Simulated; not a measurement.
**Run report: BSiNH$_{8}$O$_{3}$, geometry relaxation (part 1 of 2)**

BSiNH$_{8}$O$_{3}$, computed with RKS CAM-B3LYP-D4/6-31G*.

The input holds or restrains some coordinates. It belongs to a series of runs on one base structure; here: pulled along the bonds that form and break, towards end A.

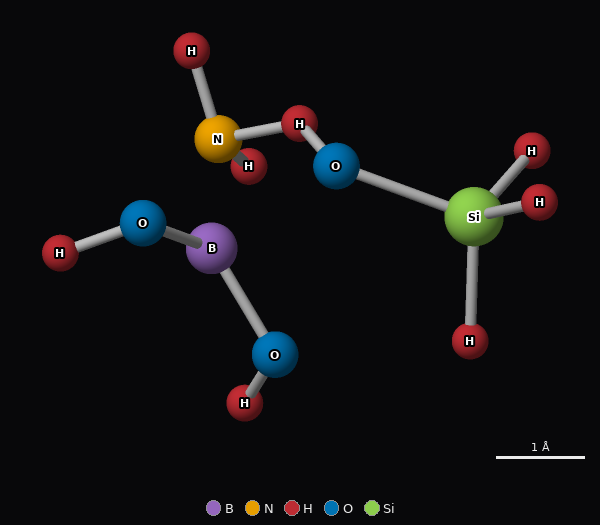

Fig. 1: The input geometry (ball-and-stick view, seen at a tilt).

### Input file
```yaml
crystal:
  periodic: [false, false, false]
  atoms:
    - { symbol: B, position_ang: [0.0, 0.0, 0.0] }
    - { symbol: "N", position_ang: [0.0, 0.0, 1.9] }
    - { symbol: H, position_ang: [-0.877, -0.2713, 2.43] }
    - { symbol: H, position_ang: [0.877, 0.2713, 2.43] }
    - { symbol: O, position_ang: [1.2211, 0.0, -0.705] }
    - { symbol: H, position_ang: [1.5209, -0.9519, -0.8599] }
    - { symbol: O, position_ang: [-1.2211, 0.0, -0.705] }
    - { symbol: H, position_ang: [-1.7308, -0.8467, -0.4965] }
    - { symbol: O, position_ang: [-0.2139, 1.6086, 0.5392] }
    - { symbol: Si, position_ang: [-1.6303, 2.498, 0.3801] }
    - { symbol: H, position_ang: [-2.6472, 1.6816, -0.2764] }
    - { symbol: H, position_ang: [-2.106, 2.8972, 1.7014] }
    - { symbol: H, position_ang: [-1.3702, 3.6891, -0.4232] }
    - { symbol: H, position_ang: [-0.1432, 1.0772, 1.5734] }
basis:
  gaussian: { orbitals: "6-31G*" }
hamiltonian:
  xc: cam_b3lyp
  dispersion: d4
relax:
  f_tol: 0.15
  max_steps: 25
  restrain:
    - { distance: [0, 8], at: 2.61, k: 30.0 }
    - { distance: [13, 1], at: 2.26, k: 30.0 }
    - { distance: [0, 1], at: 1.55, k: 30.0 }
    - { distance: [13, 8], at: 1.01, k: 30.0 }
output:
  orbitals: {}
```

Launch command:
```bash
dft run input.yaml --threads 4 --pin off --max-ram 5120MiB --backend cpu --events-out ev --progress --plain --runs-dir out
```

### Output
```
The last accepted step is kept in [file] (removed where the run ends without a failure and the disk answers)
Engine: dft, aarch64-unknown-linux-gnu
Functional definition: CAM-B3LYP
  parameter alpha = 0.19
  parameter beta = 0.46
  parameter omega = 0.33/bohr
  parameter ac = 0.81
  exchange = (1 - alpha - beta)*b88_x + beta*b88_x_sr(omega) + alpha*exact_x + beta*exact_x_lr(omega)
  correlation = (1 - ac)*vwn5_c + ac*lyp_c
1183 factors; integrals over basis functions are off by at most 5.4e-4 eV
429 factors; integrals over basis functions are off by at most 5.2e-7 eV
mean field evaluation 1: about -16301.2751 eV, gradient 7.9e1 eV
mean field evaluation 2: about -16295.2371 eV, gradient 1.0e2 eV
mean field evaluation 4: about -16312.3359 eV, gradient 4.2e0 eV
mean field evaluation 8: about -16312.3907 eV, gradient 1.4e-1 eV
mean field evaluation 16: about -16312.3907 eV, gradient 2.3e-5 eV
mean field -16312.39072414 eV, -599.4693021765 hartree, gradient 2.3e-5 eV, S^2 0.000000; 0 other end points of the search recorded, 0 dependent functions left out
the calculation of the forces begins
reference -16312.39084917 eV, -599.4693067714 hartree; 29, 29 occupied and 81, 81 virtual orbitals, 1183 factors
relax step   1: F+E_penalty+E_count = -16312.64350834 eV  Δ(F+E_penalty+E_count) = +0.000e0 eV  max|allowed force component| = 5.031e0 eV/Å  E_restraint = 33.34211914 eV  max|allowed force component, restraints' pulls added| = 3.410e1 eV/Å  Δτ_max = 0.0000 Å  (29 SCF iters, accepted)
  distance B 0 - O 8 = 1.7100 Å
  distance H 13 - N 1 = 1.1347 Å
  distance B 0 - N 1 = 1.9000 Å
  distance H 13 - O 8 = 1.1649 Å
these checks for a lower state are left out or cut short: starts, cluster_reference, orbital_swaps, neighbouring_geometries, increment
1183 factors; integrals over basis functions are off by at most 6.5e-4 eV
429 factors; integrals over basis functions are off by at most 5.1e-7 eV
mean field -16312.83125957 eV, -599.4854915551 hartree, gradient 2.5e-5 eV, S^2 0.000000; 0 other end points of the search recorded, 0 dependent functions left out
[... from here on the field's lines of each further geometry are left out, up to the last ...]
relax step   2: F+E_penalty+E_count = -16313.08421980 eV  Δ(F+E_penalty+E_count) = -4.407e-1 eV  max|allowed force component| = 3.193e0 eV/Å  E_restraint = 16.40924685 eV  max|allowed force component, restraints' pulls added| = 2.471e1 eV/Å  Δτ_max = 0.1947 Å  (36 SCF iters, accepted)
relax step   3: F+E_penalty+E_count = -16313.34858662 eV  Δ(F+E_penalty+E_count) = -2.644e-1 eV  max|allowed force component| = 2.855e0 eV/Å  E_restraint = 5.36028576 eV  max|allowed force component, restraints' pulls added| = 1.288e1 eV/Å  Δτ_max = 0.1948 Å  (35 SCF iters, accepted)
relax step   4: F+E_penalty+E_count = -16314.04245407 eV  Δ(F+E_penalty+E_count) = -6.939e-1 eV  max|allowed force component| = 2.493e0 eV/Å  E_restraint = 0.50442510 eV  max|allowed force component, restraints' pulls added| = 4.128e0 eV/Å  Δτ_max = 0.1946 Å  (30 SCF iters, accepted)
relax step   5: F+E_penalty+E_count = -16315.08496560 eV  Δ(F+E_penalty+E_count) = -1.043e0 eV  max|allowed force component| = 1.191e0 eV/Å  E_restraint = 0.05045356 eV  max|allowed force component, restraints' pulls added| = 1.151e0 eV/Å  Δτ_max = 0.1945 Å  (30 SCF iters, accepted)
relax step   6: F+E_penalty+E_count = -16315.52952105 eV  Δ(F+E_penalty+E_count) = -4.446e-1 eV  max|allowed force component| = 1.496e0 eV/Å  E_restraint = 0.05944792 eV  max|allowed force component, restraints' pulls added| = 1.162e0 eV/Å  Δτ_max = 0.1945 Å  (30 SCF iters, accepted)
relax step   7: F+E_penalty+E_count = -16315.68623635 eV  Δ(F+E_penalty+E_count) = -1.567e-1 eV  max|allowed force component| = 1.655e0 eV/Å  E_restraint = 0.05802944 eV  max|allowed force component, restraints' pulls added| = 8.744e-1 eV/Å  Δτ_max = 0.1999 Å  (31 SCF iters, accepted)
relax step   8: F+E_penalty+E_count = -16315.79015055 eV  Δ(F+E_penalty+E_count) = -1.039e-1 eV  max|allowed force component| = 2.057e0 eV/Å  E_restraint = 0.07314057 eV  max|allowed force component, restraints' pulls added| = 2.057e0 eV/Å  Δτ_max = 0.1902 Å  (31 SCF iters, accepted)
relax step   9: F+E_penalty+E_count = -16316.07381829 eV  Δ(F+E_penalty+E_count) = -2.837e-1 eV  max|allowed force component| = 1.648e0 eV/Å  E_restraint = 0.07327865 eV  max|allowed force component, restraints' pulls added| = 6.303e-1 eV/Å  Δτ_max = 0.2000 Å  (29 SCF iters, accepted)
relax step  10: F+E_penalty+E_count = -16316.15482243 eV  Δ(F+E_penalty+E_count) = -8.100e-2 eV  max|allowed force component| = 1.753e0 eV/Å  E_restraint = 0.05833355 eV  max|allowed force component, restraints' pulls added| = 3.706e-1 eV/Å  Δτ_max = 0.2000 Å  (30 SCF iters, accepted)
relax step  11: F+E_penalty+E_count = -16316.19162657 eV  Δ(F+E_penalty+E_count) = -3.680e-2 eV  max|allowed force component| = 1.636e0 eV/Å  E_restraint = 0.06008142 eV  max|allowed force component, restraints' pulls added| = 2.275e-1 eV/Å  Δτ_max = 0.2000 Å  (30 SCF iters, accepted)
relax step  12: F+E_penalty+E_count = -16316.21164485 eV  Δ(F+E_penalty+E_count) = -2.002e-2 eV  max|allowed force component| = 1.698e0 eV/Å  E_restraint = 0.05660771 eV  max|allowed force component, restraints' pulls added| = 1.574e-1 eV/Å  Δτ_max = 0.1998 Å  (30 SCF iters, accepted)
relax step  13: F+E_penalty+E_count = -16316.21584404 eV  Δ(F+E_penalty+E_count) = -4.199e-3 eV  max|allowed force component| = 1.671e0 eV/Å  E_restraint = 0.05448711 eV  max|allowed force component, restraints' pulls added| = 3.120e-1 eV/Å  Δτ_max = 0.1231 Å  (30 SCF iters, accepted)
relax step  14: F+E_penalty+E_count = -16316.22102392 eV  Δ(F+E_penalty+E_count) = -5.180e-3 eV  max|allowed force component| = 1.689e0 eV/Å  E_restraint = 0.05278995 eV  max|allowed force component, restraints' pulls added| = 1.679e-1 eV/Å  Δτ_max = 0.0663 Å  (29 SCF iters, accepted)
relax step  15: F+E_penalty+E_count = -16316.22421920 eV  Δ(F+E_penalty+E_count) = -3.195e-3 eV  max|allowed force component| = 1.628e0 eV/Å  E_restraint = 0.05475345 eV  max|allowed force component, restraints' pulls added| = 6.213e-1 eV/Å  Δτ_max = 0.0934 Å  (30 SCF iters, accepted)
relax step  16: F+E_penalty+E_count = -16316.23439327 eV  Δ(F+E_penalty+E_count) = -1.017e-2 eV  max|allowed force component| = 1.643e0 eV/Å  E_restraint = 0.05528716 eV  max|allowed force component, restraints' pulls added| = 1.642e-1 eV/Å  Δτ_max = 0.1269 Å  (29 SCF iters, accepted)
the calculation of the forces begins
reference -16315.99944923 eV, -599.6019203777 hartree; 29, 29 occupied and 81, 81 virtual orbitals, 1183 factors
relax step  17: F+E_penalty+E_count = -16316.23919104 eV  Δ(F+E_penalty+E_count) = -4.798e-3 eV  max|allowed force component| = 1.652e0 eV/Å  E_restraint = 0.05659095 eV  max|allowed force component, restraints' pulls added| = 8.463e-2 eV/Å  Δτ_max = 0.1320 Å  (29 SCF iters, accepted)
```

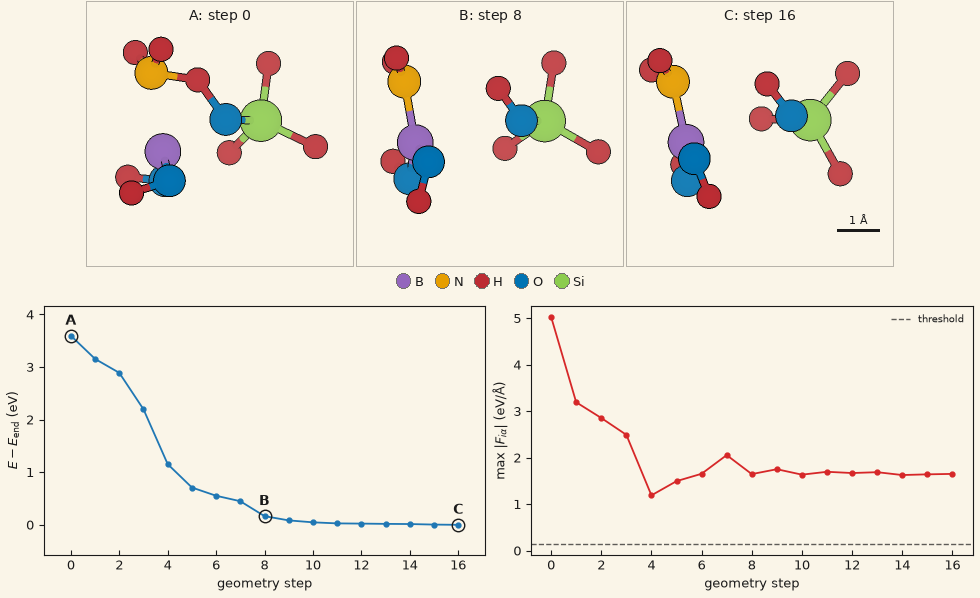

Fig. 2: Frames of the restrained relaxation (ball-and-stick view, seen at a tilt) above the curves, on which the letters mark them (the first geometry is step 0 here and step 1 in the log).

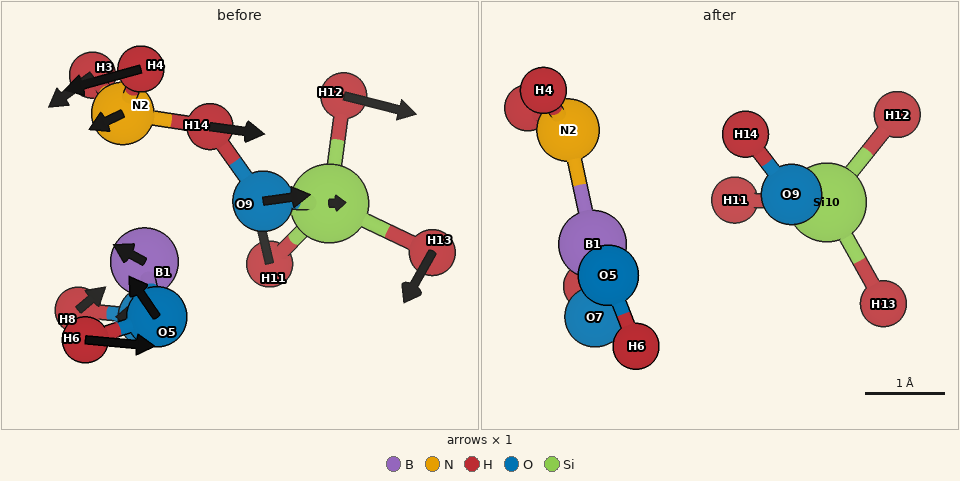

Fig. 3: Before (left) and after (right) the restrained relaxation, at one scale (ball-and-stick view, seen at a tilt). The black arrows give the displacements, at true length. The energy falls by 3.596 eV in 16 geometry steps. The largest force component goes from 5 to 1.7 eV/Å. The largest move after the best rigid fit is that of H4, 1.03 Å. Largest moves by element: H 1.03 Å, O 0.67 Å, N 0.50 Å, B 0.48 Å, Si 0.23 Å. Distances before and after: N2–H14 1.135 → 2.252 Å, B1–N2 1.900 → 1.496 Å, O9–H14 1.165 → 0.985 Å, N2–H3 1.060 → 1.011 Å. Bonds break: N2–H14 (1.13 → 2.25 Å). Among the angles that change: H3–N2–H4 120.0° → 111.5°, B1–O7–H8 109.5° → 113.7°, H11–Si10–H12 109.4° → 106.2°. (Atoms are counted from 1 in the order of the input.)

```
  distance B 0 - O 8 = 2.6214 Å
  distance H 13 - N 1 = 2.2525 Å
  distance B 0 - N 1 = 1.4955 Å
  distance H 13 - O 8 = 0.9852 Å
1183 factors; integrals over basis functions are off by at most 5.9e-4 eV
429 factors; integrals over basis functions are off by at most 5.8e-7 eV
mean field -16315.99932284 eV, -599.6019157330 hartree, gradient 1.2e-5 eV, S^2 0.000000; 1 other end points of the search recorded, 0 dependent functions left out
the calculation of the forces begins
reference -16315.99944923 eV, -599.6019203777 hartree; 29, 29 occupied and 81, 81 virtual orbitals, 1183 factors
Total energy: -16316.23931743 eV, -599.6107353712 hartree
Atom 0 at     0.124095    -0.366033     0.264463 Å, force    -0.149031    -0.486337     1.601421 eV/Å
Atom 1 at    -0.118986    -0.481600     1.735567 Å, force     0.255244     0.339884    -1.652384 eV/Å
Atom 2 at    -0.967228    -0.919350     2.067344 Å, force     0.010966     0.001084     0.001824 eV/Å
Atom 3 at     0.681942    -0.760267     2.286389 Å, force     0.002021    -0.003481     0.001695 eV/Å
Atom 4 at     1.422287    -0.269669    -0.133005 Å, force    -0.034469     0.027973    -0.005409 eV/Å
Atom 5 at     1.471273    -0.037528    -1.069378 Å, force     0.016421    -0.010808    -0.004938 eV/Å
Atom 6 at    -0.878874    -0.411008    -0.666768 Å, force    -0.049988    -0.001125    -0.014213 eV/Å
Atom 7 at    -1.763056    -0.433958    -0.282444 Å, force     0.000543     0.020879    -0.003776 eV/Å
Atom 8 at    -0.120089     2.226590     0.565542 Å, force     0.071887    -0.016896     0.666448 eV/Å
Atom 9 at    -1.687396     2.723058     0.384022 Å, force    -0.000494    -0.007437    -0.021601 eV/Å
Atom 10 at    -2.664943     1.605067     0.547814 Å, force     0.015777    -0.004150    -0.001137 eV/Å
Atom 11 at    -2.079305     3.764432     1.370551 Å, force     0.012198     0.011649     0.017233 eV/Å
Atom 12 at    -1.809316     3.275604    -0.981719 Å, force     0.001743    -0.013294    -0.010151 eV/Å
Atom 13 at     0.068896     1.737762     1.399721 Å, force    -0.152818     0.142060    -0.575012 eV/Å
Dipole moment:    -0.334351    -0.294026     0.306392 e Å
```

### Trajectory as extended XYZ (Å, eV, eV/Å), 17 frames, from step=1 to step=17
```
14
Properties=species:S:1:pos:R:3:forces:R:3 step=1 energy=-16312.64351
B     0.0000    0.0000    0.0000   -0.0428   5.0307   0.5629
N     0.0000    0.0000    1.9000    0.1887  -2.0465   1.0889
H    -0.8770   -0.2713    2.4300    1.9974  -0.0008  -0.2846
H     0.8770    0.2713    2.4300   -1.2738  -1.8053  -0.2799
O     1.2211    0.0000   -0.7050   -0.2151  -2.7967   1.2219
H     1.5209   -0.9519   -0.8599   -0.4310   1.7661   0.0964
O    -1.2211    0.0000   -0.7050   -0.5965  -4.6278   1.1219
H    -1.7308   -0.8467   -0.4965    0.5941   1.4881  -0.7475
O    -0.2139    1.6086    0.5392   -0.0546   3.1032  -2.7688
Si   -1.6303    2.4980    0.3801    1.0461  -0.6048  -0.7943
H    -2.6472    1.6816   -0.2764   -0.5938   0.1889   0.0060
H    -2.1060    2.8972    1.7014   -0.0859   0.1380   0.5997
H    -1.3702    3.6891   -0.4232   -0.0250   0.4996  -0.1732
H    -0.1432    1.0772    1.5734   -0.5079  -0.3328   0.3505
14
Properties=species:S:1:pos:R:3:forces:R:3 step=2 energy=-16313.08422
B     0.0148   -0.1044    0.0486   -0.0722   3.1935   1.1758
N     0.0304   -0.1649    1.8591    0.0107   0.0154  -0.8168
H    -0.8515   -0.2891    2.4262    1.5981  -0.1496  -0.8246
H     0.8562    0.2280    2.4196   -1.4691  -1.5469  -1.1287
O     1.2150   -0.0298   -0.6781   -0.6564  -1.6402   1.3655
H     1.5238   -0.9460   -0.8639   -0.0389   0.7903   0.0148
O    -1.2046   -0.0485   -0.6804    0.8854  -2.6685   1.4003
H    -1.7368   -0.8500   -0.5022   -0.0716   0.5076  -0.2051
O    -0.2021    1.8003    0.5710    0.9704  -0.3248   1.0384
Si   -1.6550    2.5243    0.3690   -0.0470   0.4256  -0.2603
H    -2.6562    1.6826   -0.2773   -0.5008   0.0540  -0.0598
H    -2.1097    2.9011    1.7089   -0.3453   0.2050   0.4309
H    -1.3743    3.7031   -0.4285   -0.2160   0.6465  -0.3691
H    -0.1706    1.2465    1.5160   -0.0473   0.4922  -1.7611
14
Properties=species:S:1:pos:R:3:forces:R:3 step=3 energy=-16313.34859
B     0.0276   -0.2355    0.1000   -0.0958   2.8551   1.5661
N     0.0592   -0.3305    1.8053    0.0551   0.8781  -0.4102
H    -0.8353   -0.2916    2.4072    1.7274  -0.3376  -1.6872
H     0.8339    0.2107    2.3927   -1.7989  -1.9349  -2.1340
O     1.2023   -0.0472   -0.6566   -0.8889  -1.3825   1.5879
H     1.5283   -0.9400   -0.8656    0.3115   0.2956  -0.1501
O    -1.1820   -0.0736   -0.6547    1.5429  -2.1535   1.5343
H    -1.7429   -0.8462   -0.5031   -0.5340   0.1318  -0.0032
O    -0.1950    1.9368    0.6219    1.5812  -0.4718   0.7636
Si   -1.6666    2.5383    0.3680   -0.9583   1.0108  -0.2737
H    -2.6605    1.6823   -0.2780   -0.3699   0.0034  -0.0438
H    -2.1169    2.9043    1.7136   -0.5449   0.2350   0.3799
H    -1.3785    3.7107   -0.4339   -0.3187   0.6473  -0.4423
H    -0.1942    1.4346    1.4711    0.2914   0.2231  -0.6874
14
Properties=species:S:1:pos:R:3:forces:R:3 step=4 energy=-16314.04245
B     0.0369   -0.3346    0.1720    0.1772   2.4930   1.0792
N     0.0834   -0.4778    1.7388   -0.3400   1.9051   0.1155
H    -0.7863   -0.3061    2.3322    0.9714  -0.8260  -1.6462
H     0.7798    0.1442    2.3003   -0.7634  -1.9135  -1.9785
O     1.1807   -0.0809   -0.5984   -0.1372  -1.2437   1.3464
H     1.5362   -0.9447   -0.8638    0.2806   0.2703  -0.1415
O    -1.1260   -0.1283   -0.6055    0.5108  -1.9912   1.1810
H    -1.7578   -0.8523   -0.4838   -0.4070   0.3136   0.1165
O    -0.1766    2.0957    0.6593    1.4364  -0.3305  -0.1758
Si   -1.6885    2.5741    0.3625   -0.9044   0.9635  -0.2582
H    -2.6678    1.6838   -0.2779   -0.1692  -0.0051  -0.0085
H    -2.1442    2.9156    1.7204   -0.6374   0.2241   0.2301
H    -1.3978    3.7359   -0.4546   -0.4917   0.6525  -0.4694
H    -0.1927    1.6285    1.4867    0.4740  -0.5122   0.6094
14
Properties=species:S:1:pos:R:3:forces:R:3 step=5 energy=-16315.08497
B     0.0524   -0.3011    0.1862   -0.1569   0.2238   1.1909
N     0.0628   -0.5142    1.6731   -0.0291   1.1517  -0.6885
H    -0.7914   -0.3811    2.2251    0.1581  -0.3380  -0.5512
H     0.8076   -0.0141    2.1907   -0.1875  -0.9008  -0.6937
O     1.2149   -0.1298   -0.5146    0.8157  -0.1277   0.4805
H     1.5488   -0.9785   -0.8335    0.0313   0.1424  -0.1284
O    -1.0830   -0.2520   -0.5925   -0.4608  -1.1507   0.2399
H    -1.7752   -0.8975   -0.3722    0.0421   0.5049   0.2221
O    -0.1378    2.2313    0.6801    0.2744  -0.9666   1.0011
Si   -1.6985    2.6555    0.3616   -0.2647   0.5721   0.0455
H    -2.6597    1.7162   -0.2653    0.1333  -0.0122  -0.0007
H    -2.2328    2.9614    1.7168   -0.3405   0.2112  -0.0548
H    -1.4892    3.8225   -0.5000   -0.3914   0.3208  -0.1732
H    -0.1396    1.7346    1.5327    0.3759   0.3693  -0.8895
```

Timing: the CAM-B3LYP-D4/6-31G* relaxation behind this (14 atoms in its input) took 42 s (wall time) on 4 threads of Arm Neoverse V1, with a peak memory of 0.33 GiB. The host was shared, so the time is rough. The program was a development build.
